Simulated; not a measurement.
# NaNb: from a guess to a relaxed structure, part 2 of 2

Where does this trial cell of NaNb go when cell and atoms are let free?

DFT PBE, scalar-relativistic, plane waves, PAW.

## Step 4: Spin check on a coarse mesh

input.yaml

```yaml
crystal:
  lattice:
    - [2.8236481945, 0.0, 0.0]
    - [-1.4118240972, 2.4453510677, 0.0]
    - [0.0, 0.0, 6.2258457558]
  atoms:
    - { symbol: Na, position: [0.0, 0.0, 0.0] }
    - { symbol: Nb, position: [0.0, 0.0, 0.5], spin: 1.0 }
basis:
  ecutwfc: 420
kpoints:
  mp_grid: { grid: [6, 6, 4] }
hamiltonian:
  xc: pbe
scf:
  occupations: { method: gaussian, width: 0.1 }
  lower_state_search: "off"
output:
  forces: true
  stress: true
  eigenvalues: true
  populations: true
magnetization:
  spin_polarized: true
```

Started as:

```bash
$ dft run input.yaml --threads 1 --pin off --max-ram 2560MiB --backend cpu --events-out ev --progress --plain --runs-dir out
```

What it wrote (excerpt; [...] marks lines left out):

```text
[...]
SCF converged after 17 iterations
Magnetization: -0.0000 μB (11.0000 up, 11.0000 down)
Absolute magnetization: 0.0000 μB (∫|ρ↑−ρ↓|, with the PAW one-centre terms)
Spin contamination: 0.0000 ħ² per cell (⟨S²⟩ above its minimum at these occupations)
Per-site moments (μB) at R_I (Å): [(-3.1346695002213997e-7, 1.1647548802105152), (-1.6210818627072335e-5, 1.1647548802105152)]
Free energy (F): -6037.197424 eV
[...]
E sigma→0 (E₀):  -6037.192010 eV
Entropy (-TS):   -0.010828 eV (-5.414 meV/atom)
Fermi energy:    9.668443 eV
[...]
--- Forces (eV/Å), atoms counted from 1 ---
  atom   1  Na     0.00000000    -0.00000000     0.00000000
  atom   2  Nb     0.00000000     0.00000000     0.00000000
[...]
--- Stress (GPa, compression-positive) ---
        0.006598      -0.000000      -0.000000
        0.000000       0.006598       0.000000
        0.000000       0.000000       0.031579
  P = ⅓ Tr σ = 0.0149 GPa (0.149 kbar)
--- Band table (eV; the first three rows and the last of 42) ---
  k-point 0 ↑: bands = ["-45.0930", "-43.4738", "-21.3119", "-20.2829", "-20.2829", "-15.3244", "-15.2586", "-15.2586", "4.5837", "6.7689", "8.8951", "10.3255", "10.3255", "11.6347", "13.2997", "13.2997"]
[...]
--- Löwdin populations: 2 sites ---
  site symbol       q [e]    m [muB]
     0     Na      8.6085    -0.0000
     1     Nb     13.2600    -0.0000
  spilling = 0.005976 (of n_electrons = 22.000000)
```

Run time: 3 s. Hardware: 1 thread of Arm Neoverse V2, shared host; peak memory 0.28 GiB.

By site:

```csv
atom,Löwdin electrons
Na1,8.61
Nb2,13.26
```

The same cell is solved with trial moments on Nb. The largest site moment that stays is 0.00 μB and the cell's total 0.00 μB. The workflow keeps spin only above 0.25 μB on a site, so the next run goes without spin.

## Step 5: Final relaxation

The end of the coarse run is made exact in the group found at a tolerance of 0.06 Å and reduced to its primitive cell.

input.yaml

```yaml
crystal:
  lattice:
    - [2.8236481945, 0.0, 0.0]
    - [-1.4118240972, 2.4453510677, 0.0]
    - [0.0, 0.0, 6.2258457558]
  atoms:
    - { symbol: Na, position: [0.0, 0.0, 0.0] }
    - { symbol: Nb, position: [0.0, 0.0, 0.5] }
basis:
  ecutwfc: 420
kpoints:
  mp_grid: { grid: [24, 24, 10] }
hamiltonian:
  xc: pbe
scf:
  occupations: { method: gaussian, width: 0.1 }
output:
  forces: true
  stress: true
  eigenvalues: true
  write_density: true
  write_potential: true
  elf: true
  volumetric_format: npy
relax:
  adjacent_minimum: "off"
  f_tol: 0.01
  max_steps: 80
  cell: { stress_tol: 0.05 }
```

Started as:

```bash
$ dft run input.yaml --threads 1 --pin off --max-ram 2560MiB --backend cpu --events-out ev --progress --plain --runs-dir out
```

What it wrote (excerpt; [...] marks lines left out):

```text
Warning: RAYON_NUM_THREADS=1 ignored (pool sized by the plan → 1); use --threads N
[...]
Pseudopotentials: kind: paw
Pseudopotential: Na, paw, valence charge 9, recommended cutoff 420 eV (normal), Na.paw
Pseudopotential: Nb, paw, valence charge 13, recommended cutoff 420 eV (normal), Nb.paw
Functional definition: PBE
[...]
Crystal: 2 atoms, lattice volume = 42.988 Å³
Basis set: ecut = 420 eV, 849 PW (Γ), exchange–correlation on 40×40×90 points (8 copies of the dense FFT grid, shifted against one another)
Bands: 15, of which v1, the nominal top of the filled ones, is band 11 counted from 1 (10 counted from 0)
Symmetry: 24 space group operations
Space group: P6/mmm (ITA 191), of the structure as read, at distance tolerance 3.5e-5 Å
k-points: 366 of 5760
[...]
SCF iter   1: F=—  HF=-6037.145850 eV  |F-HF|=—  |Δ(HF+E_count)|=         —  Δρ=6.72e-3  dr2=2.25e-2  ethr=1.77e-3  ⟨swp⟩=5.2  Hψ=27578  notcnv=0
[...]
--- Stress (GPa, compression-positive) ---
       -0.018064      -0.000000      -0.000000
        0.000000      -0.018064      -0.000000
       -0.000000      -0.000000      -0.022487
  P = ⅓ Tr σ = -0.0195 GPa (-0.195 kbar)
--- Band table (eV; the first three rows and the last of 366) ---
  k-point 0: bands = ["-45.3623", "-43.4853", "-21.5659", "-20.5823", "-20.5823", "-15.3380", "-15.2770", "-15.2770", "4.4581", "6.6399", "8.8345", "10.0818", "10.0818", "11.5658", "13.0088"]
[...]
--- Relaxed structure (3 steps of the walk, 3 accepted, 1 SCFs on fresh bases) ---
  F+E_penalty+E_count = -6037.14275258 eV   max|allowed force component| = 2.773e-32 eV/Å   (the final SCF, on the basis selected at the relaxed cell)
  cell:  # Å, volume = 43.3285 Å³
    - [2.837681923944972, -2.90110302369994e-11, 1.5708641886356592e-30]
    - [-1.4188409619473619, 2.4575046340107525, -1.3301861824522114e-19]
    - [1.2550476634961563e-33, -3.386644195034483e-19, 6.213205373335101]
  atoms:
    - { symbol: Na, position: [2.8419645611072765e-36, 3.347965746715713e-47, -8.519207810569588e-83] }
    - { symbol: Nb, position: [0.0, 0.0, 0.5] }
```

It took 48 s on 1 thread of Arm Neoverse V2, shared host; peak memory 0.49 GiB.

Relaxation path:

```
step  E - E(step 1) (eV/cell)  largest force component (eV/Å)  pressure (GPa)  volume (Å³)
   1                   0.0000                          0.0000            0.64        42.99
   2                  -0.0007                          0.0000           -0.25        43.37
   3                  -0.0016                          0.0000           -0.02        43.33
   4                  -0.0016                          0.0000           -0.02        43.33
```

Step 1 is the start. Step 4 repeats the geometry before it on a plane-wave basis chosen anew for that cell, so its energy need not be comparable with the rows above.

|  | before | after | change |
| --- | --- | --- | --- |
| a (Å) | 2.824 | 2.838 | +0.5 % |
| b (Å) | 2.824 | 2.838 | +0.5 % |
| c (Å) | 6.226 | 6.213 | -0.2 % |
| volume (Å³/atom) | 21.49 | 21.66 | +0.8 % |
| shortest distance (Å) | 2.824 | 2.838 | +0.5 % |
| space group (0.01 Å) | P6/mmm | P6/mmm | same |

The run keeps the 24 symmetry operations of the start, so it could not have lowered the symmetry.

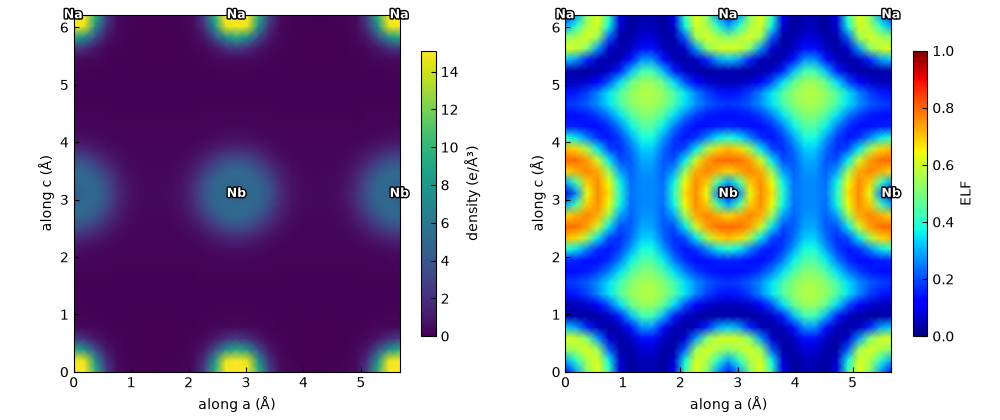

Density (left) and ELF (right) in a lattice plane of the grid's cell (edges 2.84 and 6.21 Å, at 0.000 of the third edge), which holds Na and Nb. Only atoms in the plane are labelled; the density scale stops at 15.11 e/Å³. Both are smooth fields of the valence electrons: close to the nuclei they are not physical.

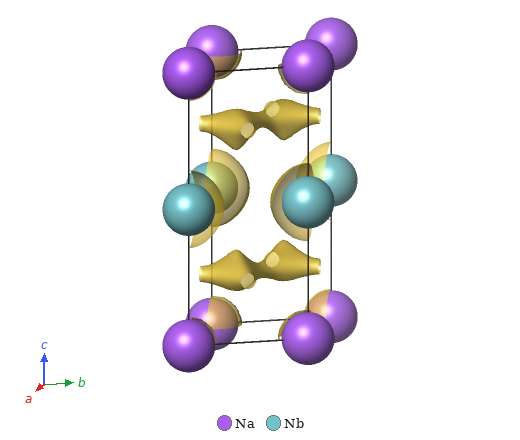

Surface of ELF = 0.55, drawn in one cell.

Outside the cores ELF peaks at 0.61 between the atoms, 2.1 Å from Na.

## Step 6: What came out

This closing draws on all 2 parts. Changes of volume or cell count from the first structure of part 1.

| quantity | value |
| --- | --- |
| symmetry at the end (tolerance 0.05 Å) | space group P6/mmm (No. 191) |
| conventional cell | a = 2.838 Å, b = 2.838 Å, c = 6.213 Å, α = 90.00°, β = 90.00°, γ = 120.00° |
| volume | 21.66 Å³/atom |
| energy over the elements | +0.78 eV/atom |
| gap on the mesh | none (metal) |

The space group P6/mmm (No. 191) is kept, and the volume per atom shrinks by 39.8 % from the first guess. The formation energy is positive, so the separate elements lie lower. No finished test with a distortion of lower symmetry is shown, so the end may be a saddle point. Other magnetic orders were not searched.
